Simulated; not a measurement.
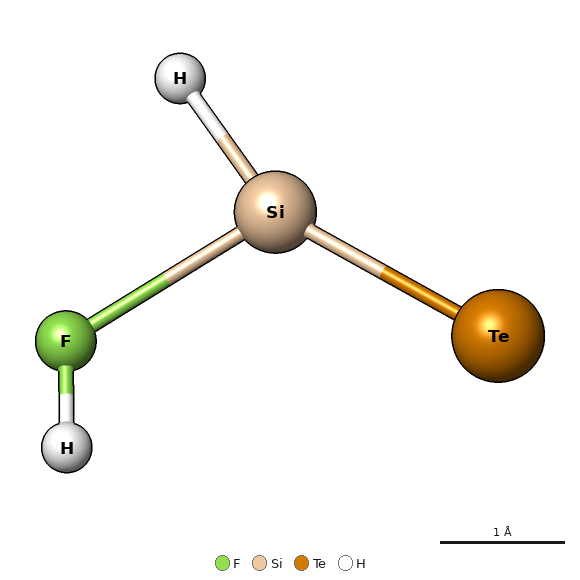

The species has charge +1 and is a spin singlet. The computed structure is the end point of a PBE0-D4/def2-TZVP optimisation. No frequency run is at hand to confirm it as a minimum.

### Count the atoms of each element.

FH2SiTe(+), 5 atoms: 1 fluorine, 2 hydrogen, 1 silicon and 1 tellurium.

### How many bonds of each kind are drawn?

1 F–Si, 1 Si–H, 1 Si–Te, 1 F–H. Sticks follow a distance rule.

### How many sets of symmetry-equivalent atoms are there?

5: 1 F, 1 Si, 1 Te, 1 H, 1 H.

### Which point group does it belong to?

Cs.

Timing: the PBE0-D4/def2-TZVP run behind this (5 atoms in its input) took 17 s of wall time on 2 threads of Arm Neoverse V1. The host was shared with other jobs. The program was a development build.
